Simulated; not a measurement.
# Simulated STM of Ir(110)-(1x3)-O, hollow site

What would an STM show on Ir(110)-(1x3)-O, hollow site at several biases?

Program: an electronic-structure code. Level of theory: plane-wave DFT, PBE-D3(BJ), built-in PAW, in the first sound run; inputs show where later runs differ. Results are calculated unless marked as measured.

### Step 1. Set-up

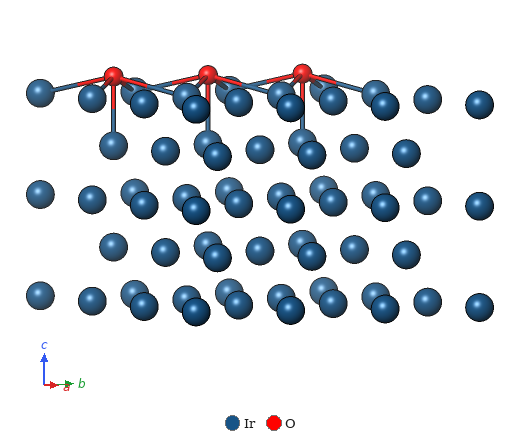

Start, viewed from the side, with the c axis up; iridium blue, oxygen red. 1×3×1 cells are drawn. Bonds to atoms that aren't drawn are left out. Some periodic images of atoms are drawn too.

The cell holds 16 atoms: 15 Ir and 1 O. Cell: a = 11.520 Å, b = 2.715 Å, c = 22.931 Å, α = 90.0°, β = 90.0°, γ = 90.0°. Vacuum lies along c.

### Step 2. Relaxation

The structure is relaxed first, because levels and dipoles at a surface follow the positions of the outer atoms.

Input file input.yaml:

```yaml
crystal:
  lattice:
    - [11.52, 0.0, 0.0]
    - [0.0, 2.7152900398, 0.0]
    - [0.0, 0.0, 22.9305800795]
  atoms:
    - { symbol: Ir, position: [0.0, 0.0, 0.3706840372] }
    - { symbol: Ir, position: [0.33333333, 0.0, 0.3706840372] }
    - { symbol: Ir, position: [0.66666667, 0.0, 0.3706840372] }
    - { symbol: Ir, position: [0.16666667, 0.5, 0.4298907828] }
    - { symbol: Ir, position: [0.5, 0.5, 0.4298907828] }
    - { symbol: Ir, position: [0.83333333, 0.5, 0.4298907828] }
    - { symbol: Ir, position: [0.0, 0.0, 0.4890975283] }
    - { symbol: Ir, position: [0.33333333, 0.0, 0.4890975283] }
    - { symbol: Ir, position: [0.66666667, 0.0, 0.4890975283] }
    - { symbol: Ir, position: [0.16666667, 0.5, 0.5483042739] }
    - { symbol: Ir, position: [0.5, 0.5, 0.5483042739] }
    - { symbol: Ir, position: [0.83333333, 0.5, 0.5483042739] }
    - { symbol: Ir, position: [0.0, 0.0, 0.6075110194] }
    - { symbol: Ir, position: [0.33333333, 0.0, 0.6075110194] }
    - { symbol: Ir, position: [0.66666667, 0.0, 0.6075110194] }
    - { symbol: O, position: [0.1666666667, 0.5, 0.6293159628] }
kpoints:
  mp_grid: { grid: [3, 10, 1] }
hamiltonian:
  xc: pbe
  dispersion: d3bj
scf:
  occupations: { method: fermi_dirac, width: 0.1 }
  convergence: { dr2_threshold: 1.0e-08 }
efield:
  axis: 3
  dipole_correction: true
  ramp_position: 0.97
  ramp_width: 0.06
relax:
  f_tol: 0.015
  max_steps: 90
  constraints: [{ sites: [0, 1, 2, 3, 4, 5] }]
output:
  write_potential: true
  write_density: true
  volumetric_format: npy
```

On the command line:

```
> dft run input.yaml --threads 4 --pin off --max-ram 12288MiB --backend cpu --events-out ev --progress --plain --runs-dir out
```

Numbers of over 12 decimals in the logs are rounded to 6 here.

The log of the run:

```text
Engine: dft, aarch64-unknown-linux-gnu
Pseudopotentials: kind: paw
Pseudopotential: Ir, paw, valence charge 17, recommended cutoff 420 eV (normal), Ir.paw
Pseudopotential: O, paw, valence charge 6, recommended cutoff 420 eV (normal), O.paw
Functional definition: PBE
  parameter kappa = 0.804
  parameter beta = 0.066725
  exchange = pbe_x(kappa = kappa, mu = beta*pi^2/3)
  correlation = pbe_c(beta = beta)
Crystal: 16 atoms, lattice volume = 717.272 Å³
Basis set: ecut = 420 eV, 14111 PW (Γ), exchange–correlation on 160×40×320 points (8 copies of the dense FFT grid, shifted against one another)
Bands: 157, of which v1, the nominal top of the filled ones, is band 131 counted from 1 (130 counted from 0)
Symmetry: 4 space group operations
Space group: Pmm2 (ITA 25), of the structure as read, at distance tolerance 9.0e-5 Å
k-points: 12 of 30
Non-local potential: Ir, projectors of the file, l = 0: 3, l = 1: 2, l = 2: 2, l = 3: 1
Non-local potential: O, projectors of the file, l = 0: 2, l = 1: 2, l = 2: 1
PAW form: soft (Blöchl's): semilocal exchange-correlation on the pseudo side does not see the compensation charge
PAW one-centre angular grid: Ir, 590 points (default); XC on 64 Gauss nodes
PAW one-centre angular grid: O, 110 points (default); XC on 64 Gauss nodes
Initial density: superposition of atomic densities (neutral atoms: chi_scale 0, normalization atom), corrected by the library's trained network
Initial wavefunctions: pseudopotential atomic-orbital guess
Functional: x = pbe(κ = 0.804, μ = 0.219515), c = pbe(β = 0.066725)
SCF iter   1: F=—  HF=-179590.995616 eV  |F-HF|=—  |Δ(HF+E_count)|=         —  Δρ=1.11e-2  dr2=1.01e1  ethr=1.77e-3  p=-0.053 e·Å  D=-1.33e-2 V/Å  ΔV_dip=0.30 eV  dr2_dipole=3.42e0  V_vac-E_F(+/−)=4.95/4.65 eV  ⟨swp⟩=9.6  Hψ=8376  notcnv=0  defer=25
efield: sawtooth ramp at fractional position 0.9700 (set: `efield.ramp_position`, or a place that a band, a saddle search or an elastic batch's reference lends), width 0.0600; the density the first Hamiltonian is built on has a dipole p = -0.053 e·Å; the dipole correction subtracts the counter field D = -1.33e-2 V/Å, which shifts the + side's vacuum level by +0.30 eV against the − side's; the planar-averaged density in the ramp window peaks in size at 8.4e-6 e/Å³
preconditioner: auto → LDOS  [metal: Δε(μ)=0.003 eV  Ē_g=6.055 eV  σ=0.100 eV  W_gap=0.01  n_scr=112 (ndim 8)  ℏωp=16.5 eV  f_vac=0.618  D(μ)=21.02/eV (n_scr^D=112)  β→1.0]
SCF iter   2: F=—  HF=-179590.864290 eV  |F-HF|=—  |Δ(HF+E_count)|=   1.31e-1  Δρ=3.16e-3  dr2=1.35e-1  ethr=1.77e-3  p=-0.018 e·Å  D=-4.61e-3 V/Å  ΔV_dip=0.11 eV  dr2_dipole=2.14e-2  V_vac-E_F(+/−)=4.97/4.87 eV  ⟨swp⟩=2.0  Hψ=2226  notcnv=0  defer=38
SCF iter   3: F=—  HF=-179590.856739 eV  |F-HF|=—  |Δ(HF+E_count)|=   7.55e-3  Δρ=1.23e-3  dr2=1.86e-2  ethr=5.16e-5  p=-0.011 e·Å  D=-2.76e-3 V/Å  ΔV_dip=0.06 eV  dr2_dipole=2.51e-3  V_vac-E_F(+/−)=4.97/4.91 eV  ⟨swp⟩=2.0  Hψ=2853  notcnv=0  defer=43
SCF iter   4: F=—  HF=-179590.854154 eV  |F-HF|=—  |Δ(HF+E_count)|=   2.58e-3  Δρ=2.20e-4  dr2=5.88e-4  ethr=7.13e-6  p=-0.010 e·Å  D=-2.41e-3 V/Å  ΔV_dip=0.06 eV  dr2_dipole=9.10e-5  V_vac-E_F(+/−)=4.98/4.93 eV  ⟨swp⟩=2.2  Hψ=2633  notcnv=0  defer=43
SCF iter   5: F=—  HF=-179590.854244 eV  |F-HF|=—  |Δ(HF+E_count)|=   8.98e-5  Δρ=1.11e-4  dr2=2.50e-4  ethr=2.25e-7  p=-0.007 e·Å  D=-1.89e-3 V/Å  ΔV_dip=0.04 eV  dr2_dipole=9.95e-8  V_vac-E_F(+/−)=4.98/4.94 eV  ⟨swp⟩=3.1  Hψ=3751  notcnv=0  defer=43
SCF iter   6: F=—  HF=-179590.854200 eV  |F-HF|=—  |Δ(HF+E_count)|=   4.39e-5  Δρ=4.27e-5  dr2=2.88e-5  ethr=9.59e-8  p=-0.006 e·Å  D=-1.60e-3 V/Å  ΔV_dip=0.04 eV  dr2_dipole=2.63e-7  V_vac-E_F(+/−)=4.99/4.95 eV  ⟨swp⟩=2.3  Hψ=3008  notcnv=0  defer=43
SCF iter   7: F=—  HF=-179590.854297 eV  |F-HF|=—  |Δ(HF+E_count)|=   9.67e-5  Δρ=1.81e-5  dr2=4.63e-6  ethr=1.10e-8  p=-0.006 e·Å  D=-1.47e-3 V/Å  ΔV_dip=0.03 eV  dr2_dipole=1.14e-7  V_vac-E_F(+/−)=4.99/4.95 eV  ⟨swp⟩=2.2  Hψ=3098  notcnv=0  defer=43
SCF iter   8: F=—  HF=-179590.853792 eV  |F-HF|=—  |Δ(HF+E_count)|=   5.05e-4  Δρ=7.13e-6  dr2=7.78e-7  ethr=1.77e-9  p=-0.006 e·Å  D=-1.42e-3 V/Å  ΔV_dip=0.03 eV  dr2_dipole=1.21e-8  V_vac-E_F(+/−)=4.99/4.96 eV  ⟨swp⟩=2.8  Hψ=3378  notcnv=0  defer=43
SCF iter   9: F=—  HF=-179590.853793 eV  |F-HF|=—  |Δ(HF+E_count)|=   6.89e-7  Δρ=2.19e-6  dr2=9.25e-8  ethr=2.98e-10  p=-0.006 e·Å  D=-1.40e-3 V/Å  ΔV_dip=0.03 eV  dr2_dipole=1.98e-11  V_vac-E_F(+/−)=4.99/4.96 eV  ⟨swp⟩=2.1  Hψ=2733  notcnv=0  defer=43
SCF iter  10: F=—  HF=-179590.853793 eV  |F-HF|=—  |Δ(HF+E_count)|=   1.12e-7  Δρ=9.11e-7  dr2=1.11e-8  ethr=3.54e-11  p=-0.006 e·Å  D=-1.40e-3 V/Å  ΔV_dip=0.03 eV  dr2_dipole=1.67e-10  V_vac-E_F(+/−)=4.99/4.96 eV  ⟨swp⟩=2.2  Hψ=2820  notcnv=0  defer=42
SCF iter  11: F=-179590.853793 eV  HF=-179590.853793 eV  |F-HF|=2.61e-8  |Δ(HF+E_count)|=   5.79e-8  Δρ=3.36e-7  dr2=1.55e-9  ethr=3.83e-12  p=-0.006 e·Å  D=-1.39e-3 V/Å  ΔV_dip=0.03 eV  dr2_dipole=1.16e-10  V_vac-E_F(+/−)=4.99/4.96 eV  ⟨swp⟩=9.3  Hψ=12651  notcnv=0
SCF 1 converged in 11 iterations: F = -179590.853793 eV  dr2 = 1.55e-9
  greatest PAW one-centre occupation: 1.000 electrons in one spin orbital (limit 2), on the Ir atom at site 9 (counted from 0), in its partial waves of l = 0
relax step   1: F+E_penalty+E_count = -179590.85379280 eV  Δ(F+E_penalty+E_count) = +0.000e0 eV  max|allowed force component| = 3.257e0 eV/Å  Δτ_max = 0.0000 Å  (11 SCF iters, accepted)
Initial density: handed on by an earlier stage of this run
Initial wavefunctions: those handed on with the density
iter 1 solved again at ethr=2.12e-3 eV; its pass at ethr=3.10e-3 eV (dr2=5.53e0 eV) is discarded
SCF iter   1: F=—  HF=-179591.678088 eV  |F-HF|=—  |Δ(HF+E_count)|=         —  Δρ=1.31e-2  dr2=5.05e0  ethr=2.12e-3  p=-0.006 e·Å  D=-1.40e-3 V/Å  ΔV_dip=0.03 eV  dr2_dipole=1.16e0  V_vac-E_F(+/−)=4.93/4.90 eV  ⟨swp⟩=1.4  Hψ=6476  notcnv=0  defer=40
efield: sawtooth ramp at fractional position 0.9700 (set: `efield.ramp_position`, or a place that a band, a saddle search or an elastic batch's reference lends), width 0.0600; the density the first Hamiltonian is built on has a dipole p = -0.006 e·Å; the dipole correction subtracts the counter field D = -1.40e-3 V/Å, which shifts the + side's vacuum level by +0.03 eV against the − side's; the planar-averaged density in the ramp window peaks in size at 3.0e-6 e/Å³
preconditioner: auto → LDOS  [metal: Δε(μ)=0.023 eV  Ē_g=6.194 eV  σ=0.100 eV  W_gap=0.06  n_scr=112 (ndim 8)  ℏωp=16.5 eV  f_vac=0.623  D(μ)=21.26/eV (n_scr^D=114)  β→1.0]
[...]
SCF 3 converged in 9 iterations: F = -179591.558736 eV  dr2 = 8.90e-9
relax step   3: F+E_penalty+E_count = -179591.55873571 eV  Δ(F+E_penalty+E_count) = -8.599e-2 eV  max|allowed force component| = 4.909e-1 eV/Å  Δτ_max = 0.0446 Å  (9 SCF iters, accepted)
[...]
relax step   4: F+E_penalty+E_count = -179591.56453346 eV  Δ(F+E_penalty+E_count) = -5.798e-3 eV  max|allowed force component| = 1.829e-1 eV/Å  Δτ_max = 0.0298 Å  (9 SCF iters, accepted)
[...]
relax step   5: F+E_penalty+E_count = -179591.56933653 eV  Δ(F+E_penalty+E_count) = -4.803e-3 eV  max|allowed force component| = 1.742e-2 eV/Å  Δτ_max = 0.0154 Å  (8 SCF iters, accepted)
SCF iter   1: F=—  HF=-179591.569880 eV  |F-HF|=—  |Δ(HF+E_count)|=         —  Δρ=1.46e-4  dr2=2.86e-4  ethr=2.94e-7  p=-0.047 e·Å  D=-1.20e-2 V/Å  ΔV_dip=0.27 eV  dr2_dipole=2.32e-5  V_vac-E_F(+/−)=5.07/4.80 eV  ⟨swp⟩=2.8  Hψ=3363  notcnv=0  defer=44
efield: sawtooth ramp at fractional position 0.9700 (set: `efield.ramp_position`, or a place that a band, a saddle search or an elastic batch's reference lends), width 0.0600; the density the first Hamiltonian is built on has a dipole p = -0.047 e·Å; the dipole correction subtracts the counter field D = -1.20e-2 V/Å, which shifts the + side's vacuum level by +0.27 eV against the − side's; the planar-averaged density in the ramp window peaks in size at 3.5e-6 e/Å³
preconditioner: auto → LDOS  [metal: Δε(μ)=0.026 eV  Ē_g=6.138 eV  σ=0.100 eV  W_gap=0.06  n_scr=112 (ndim 8)  ℏωp=16.5 eV  f_vac=0.622  D(μ)=21.54/eV (n_scr^D=122)  β→1.0]
SCF iter   2: F=—  HF=-179591.569865 eV  |F-HF|=—  |Δ(HF+E_count)|=   1.48e-5  Δρ=5.09e-5  dr2=3.39e-5  ethr=1.09e-7  p=-0.048 e·Å  D=-1.20e-2 V/Å  ΔV_dip=0.28 eV  dr2_dipole=3.22e-7  V_vac-E_F(+/−)=5.07/4.80 eV  ⟨swp⟩=2.0  Hψ=3031  notcnv=0  defer=44
SCF iter   3: F=—  HF=-179591.569906 eV  |F-HF|=—  |Δ(HF+E_count)|=   4.15e-5  Δρ=3.64e-5  dr2=2.76e-5  ethr=1.30e-8  p=-0.048 e·Å  D=-1.20e-2 V/Å  ΔV_dip=0.28 eV  dr2_dipole=1.35e-7  V_vac-E_F(+/−)=5.07/4.80 eV  ⟨swp⟩=2.8  Hψ=3628  notcnv=0  defer=44
SCF iter   4: F=—  HF=-179591.569889 eV  |F-HF|=—  |Δ(HF+E_count)|=   1.71e-5  Δρ=7.98e-6  dr2=9.14e-7  ethr=1.06e-8  p=-0.048 e·Å  D=-1.20e-2 V/Å  ΔV_dip=0.28 eV  dr2_dipole=3.82e-8  V_vac-E_F(+/−)=5.07/4.80 eV  ⟨swp⟩=2.3  Hψ=2861  notcnv=0  defer=44
SCF iter   5: F=—  HF=-179591.569407 eV  |F-HF|=—  |Δ(HF+E_count)|=   4.82e-4  Δρ=2.75e-6  dr2=1.60e-7  ethr=3.50e-10  p=-0.048 e·Å  D=-1.20e-2 V/Å  ΔV_dip=0.28 eV  dr2_dipole=8.89e-10  V_vac-E_F(+/−)=5.07/4.80 eV  ⟨swp⟩=2.5  Hψ=3253  notcnv=0  defer=44
SCF iter   6: F=—  HF=-179591.569407 eV  |F-HF|=—  |Δ(HF+E_count)|=   1.65e-7  Δρ=8.17e-7  dr2=1.01e-8  ethr=3.83e-12  p=-0.048 e·Å  D=-1.20e-2 V/Å  ΔV_dip=0.28 eV  dr2_dipole=2.34e-13  V_vac-E_F(+/−)=5.07/4.80 eV  ⟨swp⟩=9.3  Hψ=15141  notcnv=0
SCF iter   7: F=-179591.569407 eV  HF=-179591.569407 eV  |F-HF|=5.70e-9  |Δ(HF+E_count)|=   4.07e-8  Δρ=2.38e-7  dr2=6.48e-10  ethr=3.83e-12  p=-0.048 e·Å  D=-1.20e-2 V/Å  ΔV_dip=0.28 eV  dr2_dipole=5.97e-11  V_vac-E_F(+/−)=5.07/4.80 eV  ⟨swp⟩=9.3  Hψ=12321  notcnv=0
SCF 6 converged in 7 iterations: F = -179591.569407 eV  dr2 = 6.48e-10
relax step   6: F+E_penalty+E_count = -179591.56940712 eV  Δ(F+E_penalty+E_count) = -7.059e-5 eV  max|allowed force component| = 4.888e-3 eV/Å  Δτ_max = 0.0021 Å  (7 SCF iters, accepted)
NSCF: frozen V_eff on 12 k-points
the band table was solved once a step of the walk had ended and its energy, with any forces and stress, was formed, with the checks that follow a solve (8502 applications of the Hamiltonian). They found nothing against the state; the energy, forces and stress were not computed again (output.eigenvalues in the input reference)
SCF converged after 7 iterations
Free energy (F): -179591.569407 eV
Harris-Foulkes:  -179591.569407 eV  (|F-HF|=5.70e-9)
Internal energy: -179590.870837 eV  (E = F + TS)
E sigma→0 (E₀):  -179591.220122 eV
Entropy (-TS):   -0.698570 eV (-43.661 meV/atom)
Fermi energy:    4.271848 eV
Dipole field:    D = -0.012034 V/Å  (p = -0.047701 e·Å, saw-weighted, corrected)
Work function:   Φ+ = 5.0728 eV   Φ− = 4.7969 eV
Levels:          The Fermi level and band energies are counted from a zero that moves with the ramp; work functions are not
--- Per-component energies (eV) ---
  E_band       = -6666.596047
  E_kinetic    = 9501.624874
  E_local      = -389359.395286  (includes V_loc(G=0)·N_el)
  E_nonlocal   = 1147.361825
  E_hartree    = 190066.788375
  E_xc         = -4077.244731
  E_vxc        = -4573.267148  (∫ρ·V_xc dr)
  E_paw        = -138510.259380  (= ΣΔE_a)
  E_vpaw       = -3515.853181  (= ΣTr[D̂ρ^β])
  E_aug_tail   = 0.003178  (compensation charges beyond the density's cutoff)
  E_efield     = 0.000287  (sawtooth field / dipole correction)
  E_vefield    = -0.649167  (∫n·V_field dr)
  E_ewald      = 151647.662724
  E_disp       = -7.412702  (pairwise vdW)
  E_smearing   = -0.698570  (= −TS)
  E_closure    = 0.000000  (closes the sum)
  Σ components = -179591.569407   (vs F -179591.569407, Δ=0.00e0)
--- Forces (eV/Å), atoms counted from 1 ---
  atom   1  Ir     0.02306872     0.00000000     1.13137215
  atom   2  Ir    -0.02306872     0.00000000     1.13137215
  atom   3  Ir     0.00000000     0.00000000     1.31888287
  atom   4  Ir     0.00000000     0.00000000    -1.53486278
  atom   5  Ir     0.21779906     0.00000000    -1.02454476
  atom   6  Ir    -0.21779906     0.00000000    -1.02454476
  atom   7  Ir     0.00104815     0.00000000     0.00087590
  atom   8  Ir    -0.00104815     0.00000000     0.00087590
  atom   9  Ir     0.00000000     0.00000000    -0.00259553
  atom  10  Ir     0.00000000     0.00000000     0.00337158
  atom  11  Ir     0.00447805     0.00000000     0.00107059
  atom  12  Ir    -0.00447805     0.00000000     0.00107059
  atom  13  Ir     0.00005903     0.00000000     0.00162922
  atom  14  Ir    -0.00005903     0.00000000     0.00162922
  atom  15  Ir     0.00000000     0.00000000    -0.00488835
  atom  16  O      0.00000000     0.00000000    -0.00071414
  max |Σ_I F_I| component: 1.28e-7 eV/Å
--- Band table (eV; the first three rows and the last of 12) ---
  k-point 0: bands = [... 127 lower, 3.7553, 3.8678, 3.8967, 3.9121, 4.0293, 4.2984, 4.3169, 4.4082, ... 22 higher]
  k-point 1: bands = [... 127 lower, 3.6684, 3.7090, 3.7737, 4.0455, 4.1667, 4.1720, 4.3224, 4.4011, ... 22 higher]
  k-point 2: bands = [... 127 lower, 3.5691, 3.6571, 3.8461, 3.9150, 4.0235, 4.1363, 4.2031, 4.3201, ... 22 higher]
  k-point 11: bands = [... 127 lower, 4.9019, 4.9238, 4.9731, 5.0019, 5.2029, 5.2073, 5.2790, 5.3107, ... 22 higher]
--- Relaxed structure (6 steps of the walk, 6 accepted, 0 SCFs on fresh bases) ---
  F+E_penalty+E_count = -179591.56940712 eV   max|allowed force component| = 4.888e-3 eV/Å
  atoms:
    - { symbol: Ir, position: [1.6666666657894071e-9, 0.0, 0.3706840372] }
    - { symbol: Ir, position: [0.333333, 0.0, 0.3706840372] }
    - { symbol: Ir, position: [0.666667, 0.0, 0.3706840372] }
    - { symbol: Ir, position: [0.166667, 0.5, 0.4298907828] }
    - { symbol: Ir, position: [0.500000, 0.5, 0.4298907828] }
    - { symbol: Ir, position: [0.833333, 0.5, 0.4298907828] }
    - { symbol: Ir, position: [-0.000281838, 0.0, 0.485196] }
    - { symbol: Ir, position: [0.333615, 0.0, 0.485196] }
    - { symbol: Ir, position: [0.666667, 0.0, 0.486435] }
    - { symbol: Ir, position: [0.166667, 0.5, 0.546168] }
    - { symbol: Ir, position: [0.497610, 0.5, 0.553036] }
    - { symbol: Ir, position: [0.835723, 0.5, 0.553036] }
    - { symbol: Ir, position: [0.000398783, 0.0, 0.601496] }
    - { symbol: Ir, position: [0.332935, 0.0, 0.601496] }
    - { symbol: Ir, position: [0.666667, 0.0, 0.600743] }
    - { symbol: O, position: [0.166667, 0.5, 0.633070] }
```

Wall time 4.8 min (4 threads of Arm Neoverse V1, shared host); peak memory 2.6 GiB.

This run has no spin polarisation although its electron count is odd.

Step by step:

```
step  energy less that of the first step (eV)  largest force component (eV/Å)
   1                                   0.0000                          3.2574
   2                                  -0.6189                          1.1777
   3                                  -0.7049                          0.4909
   4                                  -0.7107                          0.1829
   5                                  -0.7155                          0.0174
   6                                  -0.7156                          0.0049
```

The run keeps the 4 symmetry operations that it works with, so distortions that break them were not tested.

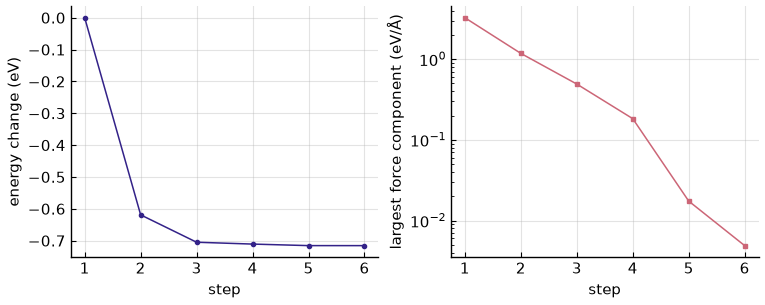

Energy and largest force along the relaxation.

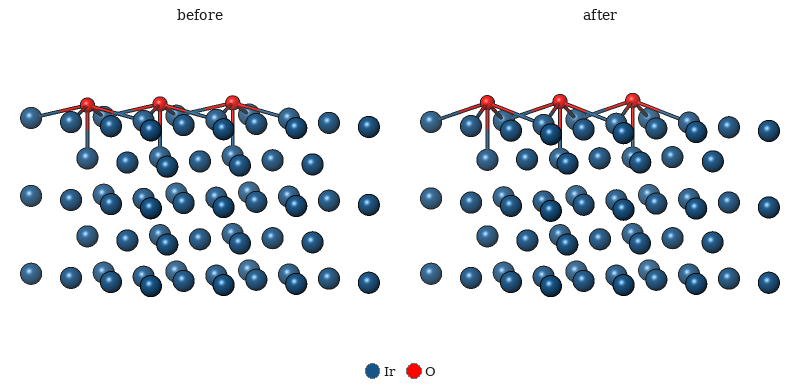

The structure before and after the relaxation, drawn at the same scale. Bonds to atoms that aren't drawn are left out.

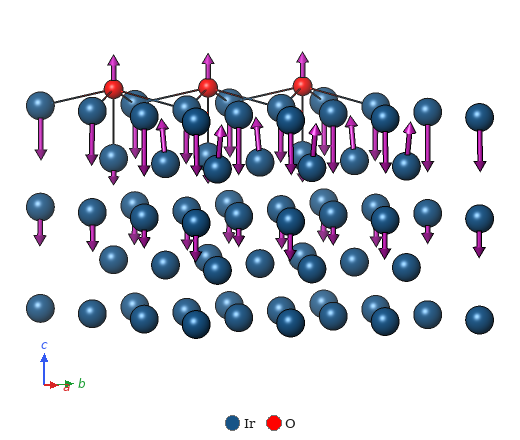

Displacements in the relaxation, exaggerated; the longest in the cell stands for 0.16 Å. Bonds to atoms that aren't drawn are left out. 1×3×1 cells are drawn. Some periodic images of atoms are drawn too.

The atoms that moved most (Å):

```
atom      dx     dy      dz  length
Ir15   0.000  0.000  -0.155   0.155
Ir13   0.005  0.000  -0.138   0.138
Ir14  -0.005  0.000  -0.138   0.138
Ir12   0.028  0.000   0.108   0.112
Ir11  -0.028  0.000   0.108   0.112
 Ir8   0.003  0.000  -0.089   0.090
 Ir7  -0.003  0.000  -0.089   0.090
 O16   0.000  0.000   0.086   0.086
```

This step gave:

| Property | Result |
| --- | --- |
| energy at zero smearing | -179591.2201 eV |
| work function, upper face | 5.073 eV |
| work function, lower face | 4.797 eV |
| dipole along the normal | -0.04770 e·Å |
| step between the vacuum levels | 0.2759 eV |

The relaxation took 6 steps and lowered the energy by 0.72 eV; the largest force on the free atoms ends at 0.0049 eV/Å.

The work function of the upper face is 5.07 eV.

[end of part 1 of 3]

[Logs are printed without paths, hosts, clocks, repeated set-up lines and the standing remarks that a program may print on its own settings, such as how far it seeks lower states.]

[Hosts, paths, dates, database ids (printed as entryN), source tags and the programs' standing remarks are cut or masked in the printed files.]
